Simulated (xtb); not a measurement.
C$_{4}$H$_{10}$Cl$_{2}$Ti: frequency calculation (part 1 of 2)

- system: C$_{4}$H$_{10}$Cl$_{2}$Ti, SMILES C[CH2][Ti]([Cl])([Cl])[CH2]C
- method: GFN2-xTB (xtb 6.7.1)

The geometry was optimised with GFN2-xTB.

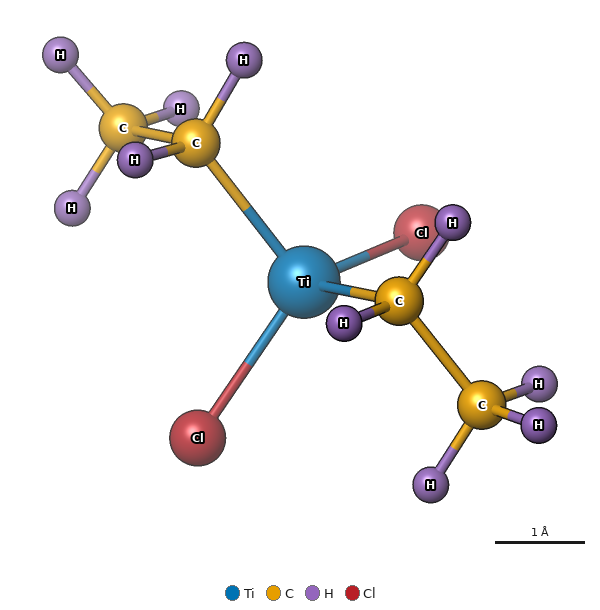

*The structure (ball-and-stick view, seen at a tilt). Sticks mark near contacts.*

Bond lengths as drawn: Cl–Ti 2.16 Å, C–C 1.53 Å, C–H 1.10 Å and C–Ti 2.04 Å.

**Summary**

| quantity | value |
| --- | --- |
| outcome | converged |
| electrons treated | 44 |
| total energy | −24.478032 hartree |
| dispersion energy | −0.012287 hartree |
| basis functions | 56 |
| HOMO | −10.03 eV |
| LUMO | −8.29 eV |
| zero-point energy | 0.126390 hartree |
| dipole moment | 2.37 D |
| wavenumbers, lowest and highest | 46 and 2949 cm⁻¹ |
| hardware | 1 thread of Intel Xeon @ 2.50GHz (Skylake/Cascade Lake), 189 GiB of memory available, shared host |
| wall time | 3.8 s |
| peak memory | 0.072 GiB |

**Input (struc.xyz)**
```
17
TiEt2Cl2
Ti    -0.437411    -0.000342    -0.311078
C     -0.327940     0.020758     1.723448
C     -1.797312     0.037566     2.161866
H      0.179554     0.916037     2.125387
H      0.165196    -0.873204     2.145653
H     -1.888066     0.051294     3.253148
H     -2.304923     0.931447     1.779818
H     -2.319010    -0.857024     1.801114
C      1.520262    -0.028319    -0.875540
C      1.451966    -0.032235    -2.407491
H      2.060434    -0.930094    -0.535370
H      2.086911     0.859138    -0.540979
H      2.452865    -0.051371    -2.851510
H      0.916444    -0.918489    -2.768833
H      0.948068     0.869926    -2.774580
Cl    -1.334551     1.841261    -0.981306
Cl    -1.372508    -1.836348    -0.943746
```

**File detailed.inp**
```
$chrg 0
$spin 0
$hess
   sccacc=0.005
$end
```

Command:
```bash
xtb struc.xyz --hess --input detailed.inp > out.txt 2> xtb.err
```

**Log**
```
* xtb version 6.7.1
   ID    Z sym.   atoms
    1   22 Ti     1
    2    6 C      2, 3, 9, 10
    3    1 H      4-8, 11-15
    4   17 Cl     16, 17

           -------------------------------------------------
          |                Calculation Setup                |
           -------------------------------------------------

          program call               : xtb struc.xyz --hess --input detailed.inp
          coordinate file            : struc.xyz
          omp threads                :                     1

molecular fragmentation (1/2 indicates fragments):
11111112111111222
# atoms in fragment 1/2:    13     4
 fragment masses (1/2) :      103.97       72.92
CMA distance (Bohr)    :   2.938
constraining FC (au)   :  0.0500

           -------------------------------------------------
          |                 G F N 2 - x T B                 |
           -------------------------------------------------

      * Hamiltonian:
        H0-scaling (s, p, d)           1.850000    2.230000    2.230000
        zeta-weighting                 0.500000
      * Dispersion:
        s8                             2.700000
        a1                             0.520000
        a2                             5.000000
        s9                             5.000000
      * Repulsion:
        kExp                           1.500000    1.000000
        rExp                           1.000000
      * Coulomb:
        alpha                          2.000000
        third order                    shell-resolved
        anisotropic                    true
        a3                             3.000000
        a5                             4.000000
        cn-shift                       1.200000
        cn-exp                         4.000000
        max-rad                        5.000000

          ...................................................
          :                      SETUP                      :
          :.................................................:
          :  # basis functions                  56          :
          :  # atomic orbitals                  53          :
          :  # shells                           27          :
          :  # electrons                        44          :
          :  max. iterations                   250          :
          :  Hamiltonian                  GFN2-xTB          :
          :  restarted?                      false          :
          :  GBSA solvation                  false          :
          :  PC potential                    false          :
          :  electronic temp.          300.0000000     K    :
          :  accuracy                    1.0000000          :
          :  -> integral cutoff          0.2500000E+02      :
          :  -> integral neglect         0.1000000E-07      :
          :  -> SCF convergence          0.1000000E-05 Eh   :
          :  -> wf. convergence          0.1000000E-03 e    :
          :  Broyden damping             0.4000000          :
          :  net charge                          0          :
          :  unpaired electrons                  0          :
          ...................................................

 iter      E             dE          RMSdq      gap      omega  full diag
   1    -24.4312671 -0.244313E+02  0.115E+01    0.80       0.0  T
   2    -24.6055107 -0.174244E+00  0.498E+00    2.89       1.0  T
   3    -24.6965880 -0.910773E-01  0.165E+00    1.73       1.0  T
   4    -24.6970901 -0.502082E-03  0.591E-01    1.71       1.0  T
   5    -24.6973671 -0.276936E-03  0.155E-01    1.72       1.0  T
   6    -24.6973876 -0.205909E-04  0.552E-02    1.74       1.0  T
   7    -24.6973892 -0.157675E-05  0.180E-02    1.74       1.3  T
   8    -24.6973884  0.849852E-06  0.143E-02    1.75       1.7  T
   9    -24.6973894 -0.105094E-05  0.508E-03    1.74       4.8  T
  10    -24.6973894 -0.273254E-07  0.289E-03    1.74       8.4  T
  11    -24.6973895 -0.259955E-07  0.121E-03    1.74      20.1  T
  12    -24.6973895  0.219102E-08  0.123E-03    1.74      19.7  T
  13    -24.6973895 -0.757949E-08  0.306E-04    1.74      79.2  T
  14    -24.6973895 -0.200554E-09  0.645E-05    1.74     375.7  T

   *** convergence criteria satisfied after 14 iterations ***

         #    Occupation            Energy/Eh            Energy/eV
      -------------------------------------------------------------
         1        2.0000           -1.0714171             -29.1547
       ...           ...                  ...                  ...
        16        2.0000           -0.4321374             -11.7591
        17        2.0000           -0.4297328             -11.6936
        18        2.0000           -0.4260607             -11.5937
        19        2.0000           -0.4231331             -11.5140
        20        2.0000           -0.4227095             -11.5025
        21        2.0000           -0.3879595             -10.5569
        22        2.0000           -0.3686644             -10.0319 (HOMO)
        23                         -0.3046420              -8.2897 (LUMO)
        24                         -0.3012564              -8.1976
        25                         -0.2768462              -7.5334
        26                         -0.2601221              -7.0783
        27                         -0.2370615              -6.4508
       ...                                ...                  ...
        53                          1.6062369              43.7079
      -------------------------------------------------------------
                  HL-Gap            0.0640225 Eh            1.7421 eV
             Fermi-level           -0.3366532 Eh           -9.1608 eV

 SCC (total)                   0 d,  0 h,  0 min,  0.034 sec
 SCC setup                      ...        0 min,  0.000 sec (  0.516%)
 Dispersion                     ...        0 min,  0.000 sec (  0.401%)
 classical contributions        ...        0 min,  0.000 sec (  0.136%)
 integral evaluation            ...        0 min,  0.004 sec ( 12.406%)
 iterations                     ...        0 min,  0.019 sec ( 55.134%)
 molecular gradient             ...        0 min,  0.010 sec ( 30.536%)
 printout                       ...        0 min,  0.000 sec (  0.765%)

         :::::::::::::::::::::::::::::::::::::::::::::::::::::
         ::                     SUMMARY                     ::
         :::::::::::::::::::::::::::::::::::::::::::::::::::::
         :: total energy             -24.478031509062 Eh    ::
         :: gradient norm              0.000033850628 Eh/a0 ::
         :: HOMO-LUMO gap              1.742139926291 eV    ::
         ::.................................................::
         :: SCC energy               -24.697314524257 Eh    ::
         :: -> isotropic ES            0.038510268252 Eh    ::
         :: -> anisotropic ES         -0.002587729261 Eh    ::
         :: -> anisotropic XC          0.008056016947 Eh    ::
         :: -> dispersion             -0.012286801662 Eh    ::
         :: repulsion energy           0.219283015195 Eh    ::
         :: add. restraining           0.000000000000 Eh    ::
         :: total charge               0.000000000000 e     ::
         :::::::::::::::::::::::::::::::::::::::::::::::::::::

           -------------------------------------------------
          |                Numerical Hessian                |
           -------------------------------------------------
step length          :   0.00500
SCC accuracy         :   0.00500
Hessian scale factor :   1.00000
frozen atoms in %    :   0.00000    0
RMS gradient         :   0.00003
estimated CPU  time      0.06 min

writing file <hessian>.

 projected vibrational frequencies (cm⁻¹)
eigval :       -0.00    -0.00    -0.00     0.00     0.00     0.00
eigval :       46.22    48.92    87.02   101.91   110.87   112.96
eigval :      116.36   185.61   188.78   215.35   219.77   317.75
eigval :      409.21   523.93   528.73   559.32   569.00   908.19
eigval :      910.27   954.32   954.54  1026.04  1030.52  1171.80
eigval :     1184.71  1213.67  1217.56  1397.43  1398.70  1442.00
eigval :     1443.76  1467.57  1467.71  1493.36  1494.91  2832.00
eigval :     2837.87  2838.51  2839.81  2923.81  2925.55  2930.97
eigval :     2935.94  2946.89  2948.81
           -------------------------------------------------
          |                Property Printout                |
           -------------------------------------------------

    * Orbital Energies and Occupations
```
